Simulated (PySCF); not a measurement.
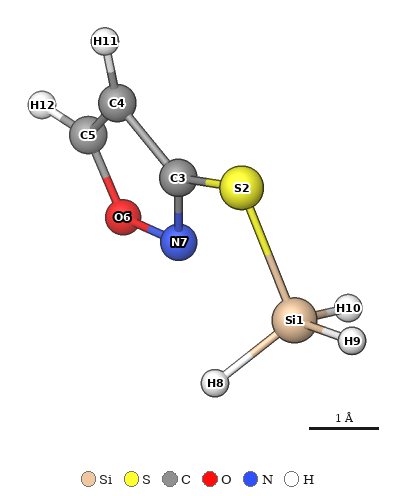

*The input geometry (ball-and-stick view, seen at a tilt; atoms are numbered from 1 in the order of the input).*

# C$_{3}$H$_{5}$NOSSi: geometry relaxation

The run: geometry relaxation of C$_{3}$H$_{5}$NOSSi, SMILES [SiH3]Sc1ccon1. Method and program: PBE0-D3(BJ)/def2-SVP geometry optimisation, gas phase (PySCF 2.14.0).

It belongs to a series of runs on one base structure; here: H on C replaced by SSiH3.

## Input
```
{"job": {"xc": "PBE0", "basis": "def2-SVP", "d3": "d3bj", "grid": 1, "shake": 0.01, "kind": "geom"}, "charge": 0, "multiplicity": 1}
Si    -2.395320     0.063870     0.014330
S     -1.055570     0.337540     1.689290
C      0.321990     0.075050     0.711380
C      1.752740     0.072980     1.068700
C      2.334270    -0.198460    -0.119940
O      1.435100    -0.328060    -1.090220
N      0.203660    -0.165520    -0.560960
H     -2.111700     1.159760    -0.936950
H     -3.693590     0.296500     0.712790
H     -2.260660    -1.276490    -0.449510
H      2.134370     0.232570     2.047460
H      3.374390    -0.298010    -0.374750
```

The first line tells a small driver script what to run in PySCF; the rest is the geometry in Å.

Hardware: 1 CPU thread, shared host.

Run as:
```bash
OMP_NUM_THREADS=1 python <driver script> task.json out
```

## What the program printed
```
step   0  E = -934.00974853  max force = 0.051533
step   1  E = -934.01671706  max force = 0.020718
step   2  E = -934.01815496  max force = 0.004960
step   3  E = -934.01828547  max force = 0.002467
step   4  E = -934.01835698  max force = 0.000755
step   5  E = -934.01835990  max force = 0.001304
step   6  E = -934.01836292  max force = 0.000465
step   7  E = -934.01836327  max force = 0.000388
optimisation converged
```

## Trajectory as extended XYZ (Å, eV, eV/Å), 8 frames, from step=0 to step=7
```
12
Properties=species:S:1:pos:R:3:forces:R:3 step=0 energy=-25415.69981
Si   -2.3953    0.0639    0.0143   -0.3146   1.2729   0.7206
S    -1.0556    0.3375    1.6893   -0.4603   0.1116   0.6515
C     0.3220    0.0751    0.7114    2.6499  -0.0792   0.1378
C     1.7527    0.0730    1.0687   -2.2560  -0.1243  -0.7549
C     2.3343   -0.1985   -0.1199    0.2493   0.2081   0.4710
O     1.4351   -0.3281   -1.0902    0.2065  -0.0948  -0.0063
N     0.2037   -0.1655   -0.5610   -0.6984  -0.0620  -0.6051
H    -2.1117    1.1598   -0.9369   -0.1971  -0.0328  -0.2644
H    -3.6936    0.2965    0.7128   -0.1405  -0.0715  -0.1388
H    -2.2607   -1.2765   -0.4495   -0.0789  -1.1376  -0.5925
H     2.1344    0.2326    2.0475    0.6107   0.1182   0.7377
H     3.3744   -0.2980   -0.3748    0.4293  -0.1086  -0.3565
12
Properties=species:S:1:pos:R:3:forces:R:3 step=1 energy=-25415.88944
Si   -2.4876    0.0821    0.0378    0.0578   0.5602   0.4915
S    -1.0340    0.3300    1.6357   -0.0859   0.0057   0.1290
C     0.3791    0.0645    0.6573    1.0436  -0.0258   0.0727
C     1.7669    0.0708    1.0714   -1.0654  -0.0547  -0.1221
C     2.4164   -0.1958   -0.0880    0.1269   0.1451   0.2136
O     1.5537   -0.3326   -1.0942    0.2042  -0.0769  -0.0078
N     0.2914   -0.1773   -0.6253   -0.4189   0.0194  -0.1615
H    -2.2806    1.1585   -0.9600   -0.0820  -0.0561  -0.1766
H    -3.7560    0.3145    0.7890   -0.0560  -0.0486  -0.0645
H    -2.4106   -1.2832   -0.4711   -0.0663  -0.4388  -0.3191
H     2.1290    0.2334    2.0767    0.2473   0.0245   0.1113
H     3.4722   -0.2931   -0.3175    0.0948  -0.0540  -0.1665
12
Properties=species:S:1:pos:R:3:forces:R:3 step=2 energy=-25415.92856
Si   -2.5150    0.0971    0.0549    0.0688   0.0841   0.2166
S    -1.0097    0.3225    1.6175   -0.1673  -0.0139  -0.0708
C     0.4074    0.0547    0.6334    0.1652  -0.0049   0.1193
C     1.7675    0.0687    1.0755   -0.2551   0.0435   0.0621
C     2.4499   -0.1863   -0.0694    0.0410  -0.0693   0.0009
O     1.6042   -0.3516   -1.0874    0.1980   0.0663  -0.1250
N     0.3265   -0.1934   -0.6504   -0.1091  -0.0279   0.0202
H    -2.3675    1.1606   -0.9726    0.0065  -0.0469  -0.0647
H    -3.7745    0.3181    0.8250    0.0045  -0.0192  -0.0030
H    -2.4896   -1.2787   -0.5033   -0.0068  -0.0024  -0.0726
H     2.1299    0.2398    2.0847    0.0787   0.0143  -0.0330
H     3.5106   -0.2796   -0.2960   -0.0244  -0.0236  -0.0500
12
Properties=species:S:1:pos:R:3:forces:R:3 step=3 energy=-25415.93212
Si   -2.5161    0.0969    0.0597    0.0347  -0.0354   0.0078
S    -1.0175    0.3182    1.6229   -0.0435  -0.0202  -0.0299
C     0.4115    0.0565    0.6479   -0.0104   0.0095  -0.1195
C     1.7690    0.0711    1.0803    0.0617  -0.0520   0.1268
C     2.4503   -0.1906   -0.0667    0.0330   0.1126  -0.0558
O     1.6065   -0.3256   -1.0896   -0.0272  -0.1076   0.1105
N     0.3278   -0.1825   -0.6394   -0.0883   0.0553  -0.0595
H    -2.3703    1.1443   -0.9864    0.0120  -0.0166  -0.0030
H    -3.7816    0.3147    0.8201    0.0159  -0.0034   0.0211
H    -2.4988   -1.2780   -0.5159    0.0086   0.0642   0.0120
H     2.1513    0.2424    2.0829    0.0144  -0.0193  -0.0296
H     3.5078   -0.2956   -0.3040   -0.0110   0.0128   0.0192
12
Properties=species:S:1:pos:R:3:forces:R:3 step=4 energy=-25415.93406
Si   -2.5114    0.0976    0.0596   -0.0005  -0.0209  -0.0153
S    -1.0200    0.3134    1.6247   -0.0065  -0.0048  -0.0034
C     0.4087    0.0540    0.6483   -0.0329   0.0017  -0.0326
C     1.7669    0.0689    1.0835    0.0170   0.0010  -0.0205
C     2.4461   -0.1828   -0.0675    0.0093  -0.0260  -0.0186
O     1.6005   -0.3369   -1.0859   -0.0008   0.0388   0.0311
N     0.3213   -0.1859   -0.6387    0.0034  -0.0137   0.0287
H    -2.3595    1.1421   -0.9882    0.0038   0.0000   0.0053
H    -3.7761    0.3155    0.8207    0.0038   0.0007   0.0105
H    -2.4940   -1.2731   -0.5204    0.0016   0.0211   0.0067
H     2.1543    0.2403    2.0835   -0.0042  -0.0008  -0.0078
H     3.5030   -0.2813   -0.3078    0.0060   0.0028   0.0159
12
Properties=species:S:1:pos:R:3:forces:R:3 step=5 energy=-25415.93414
Si   -2.5135    0.0964    0.0594   -0.0042   0.0037   0.0084
S    -1.0204    0.3099    1.6222   -0.0019  -0.0063  -0.0046
C     0.4077    0.0528    0.6445    0.0065  -0.0031   0.0142
C     1.7658    0.0687    1.0815    0.0111   0.0065   0.0271
C     2.4495   -0.1819   -0.0667   -0.0670   0.0033  -0.0011
O     1.6041   -0.3332   -1.0856    0.0179  -0.0110  -0.0561
N     0.3230   -0.1874   -0.6420    0.0385   0.0078   0.0126
H    -2.3616    1.1424   -0.9867    0.0015   0.0009  -0.0003
H    -3.7747    0.3155    0.8262    0.0007  -0.0015   0.0005
H    -2.4979   -1.2726   -0.5209    0.0003  -0.0015  -0.0060
H     2.1502    0.2402    2.0823   -0.0012  -0.0004   0.0056
H     3.5076   -0.2789   -0.3025   -0.0021   0.0017  -0.0003
12
Properties=species:S:1:pos:R:3:forces:R:3 step=6 energy=-25415.93422
Si   -2.5147    0.0955    0.0593   -0.0018   0.0108   0.0149
S    -1.0198    0.3058    1.6206   -0.0041  -0.0068  -0.0095
C     0.4085    0.0515    0.6425   -0.0026   0.0023   0.0234
C     1.7656    0.0695    1.0823   -0.0130  -0.0093  -0.0224
C     2.4487   -0.1808   -0.0661    0.0239   0.0108  -0.0055
O     1.6070   -0.3315   -1.0878    0.0073  -0.0101   0.0095
N     0.3257   -0.1878   -0.6442   -0.0115   0.0119   0.0035
H    -2.3628    1.1429   -0.9852    0.0005   0.0011  -0.0015
H    -3.7739    0.3146    0.8293   -0.0007  -0.0024  -0.0035
H    -2.5008   -1.2724   -0.5229    0.0000  -0.0074  -0.0090
H     2.1487    0.2413    2.0836    0.0011  -0.0031   0.0030
H     3.5075   -0.2767   -0.2996    0.0010   0.0020  -0.0029
12
Properties=species:S:1:pos:R:3:forces:R:3 step=7 energy=-25415.93423
Si   -2.5149    0.0949    0.0590    0.0020   0.0004  -0.0018
S    -1.0216    0.3020    1.6220    0.0057  -0.0029   0.0023
C     0.4084    0.0505    0.6456    0.0076   0.0004  -0.0144
C     1.7663    0.0696    1.0826    0.0045  -0.0002   0.0078
C     2.4491   -0.1787   -0.0666    0.0112  -0.0031   0.0033
O     1.6062   -0.3317   -1.0870   -0.0118   0.0158   0.0173
N     0.3254   -0.1876   -0.6415   -0.0200  -0.0096  -0.0158
H    -2.3612    1.1434   -0.9845    0.0000   0.0019   0.0023
H    -3.7753    0.3131    0.8271    0.0004  -0.0016  -0.0002
H    -2.5011   -1.2721   -0.5266   -0.0004  -0.0003  -0.0029
H     2.1509    0.2416    2.0834    0.0004  -0.0029   0.0009
H     3.5076   -0.2732   -0.3016    0.0005   0.0019   0.0012
```

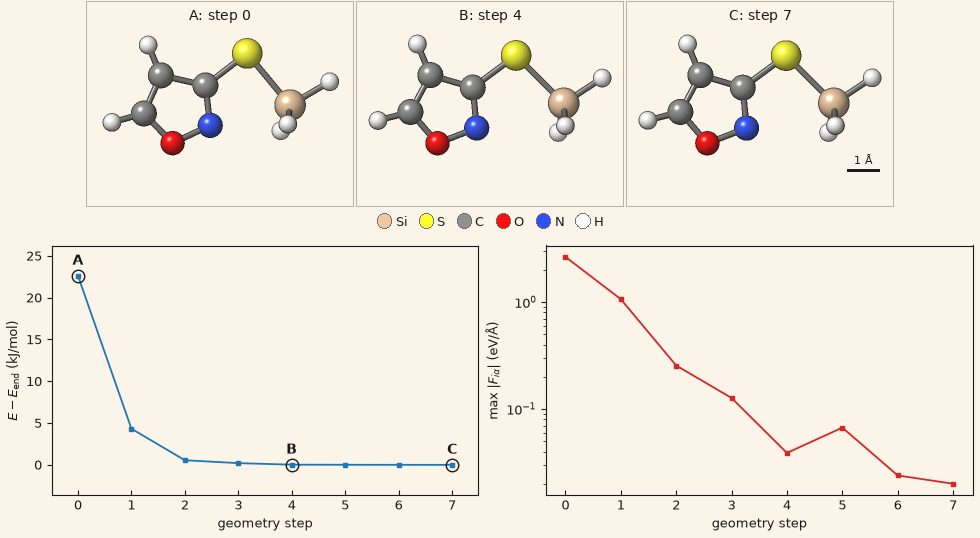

*Frames of the relaxation (ball-and-stick view, seen on its broad side) above the curves, on which the letters mark them (steps are counted from 0).*

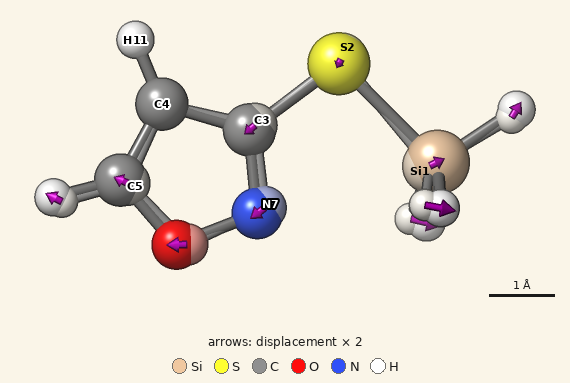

*Start (faint) and end (solid) with the displacements as pink arrows, magnified 2 times (ball-and-stick view, seen on its broad side). The two geometries are laid on each other by the best rigid fit.*

After 7 geometry steps the energy has fallen by 22.6 kJ/mol. The largest force component goes from 2.6 to 0.02 eV/Å. The largest moves after the best rigid fit, 0.25 Å, are those of H8 and H10. Largest moves by element: H 0.25 Å, O 0.17 Å, N 0.15 Å, Si 0.13 Å, C 0.12 Å, S 0.08 Å. Among the contacts that change: Si1–H10 1.425 → 1.487 Å, C3–C4 1.475 → 1.427 Å, S2–C3 1.710 → 1.750 Å, C4–H11 1.063 → 1.086 Å. Among the angles that change: Si1–S2–C3 92.1° → 98.4°, H8–Si1–H10 118.0° → 111.8°, S2–Si1–H8 106.6° → 111.5°. (Atoms are counted from 1 in the order of the input.)

## Key numbers

| quantity | value |
| --- | --- |
| outcome | converged |
| total energy | −934.018363 hartree |
| dipole moment | 1.88 D |
| point group | Cs |
| wall time | 56 s |
| peak memory | 0.55 GiB |

Hardware: one thread of Arm Neoverse V1. The machine was shared with other jobs.
